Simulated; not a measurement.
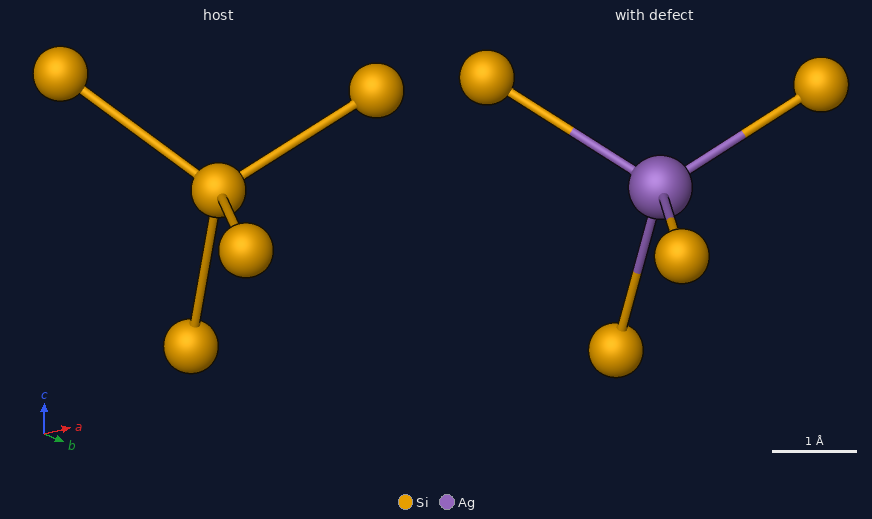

Left: perfect Si. Right: the same region with one point defect, after relaxing the atoms in a supercell of 64 sites. Style: ball-and-stick. Shown: the atoms within 3.8 Å of one point, from a free direction.

Method: DFT, HSE06, PAW, plane waves. Set-up: plane-wave cutoff 420 eV; k-point mesh 1 × 1 × 1; mesh shifted by (0.25, 0.25, 0.25); collinear spin. Fermi-Dirac smearing of 0.01 eV. The axes drawn are those of the host's conventional cell.

Which defect is it?

A silicon atom is replaced by silver.

The charge state of the cell is 0.

How does the lattice respond?

In the host the Si atom has 4 Si at 2.35 Å; the Ag atom ends with 4 Si at 2.40 to 2.47 Å. Of the host's atoms, a silicon atom moves furthest from its site, by 0.14 Å. The Ag atom itself moves 0.08 Å from where it was put.

Time and hardware: the HSE06 relaxation behind this (64 atoms in its input) took 59 s on one NVIDIA GB300 GPU, with 8 threads of Arm Neoverse V2. The machine was shared, and the program was a development build.
